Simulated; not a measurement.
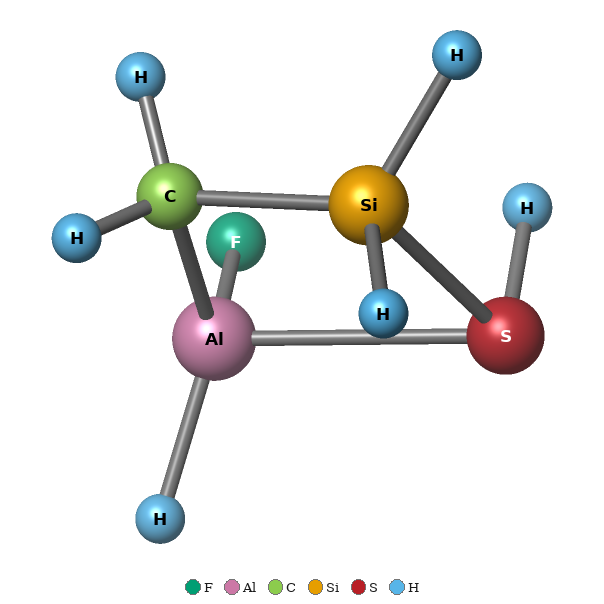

The computed structure is the end point of a PBE0-D4/def2-TZVP optimisation. No frequency run is at hand to confirm it as a minimum. Properties computed with RKS PBE0-D4/def2-TZVP.

**Give the dipole moment at this level.**

3.03 D.

**Estimate the dispersion correction.**

−25.0 kJ/mol.

Time and hardware: the PBE0-D4/def2-TZVP relaxation behind this (11 atoms in its input) needed 37 s (wall time) on 4 threads of Intel Xeon Platinum 8488C. The host was shared, and the program was a development build.
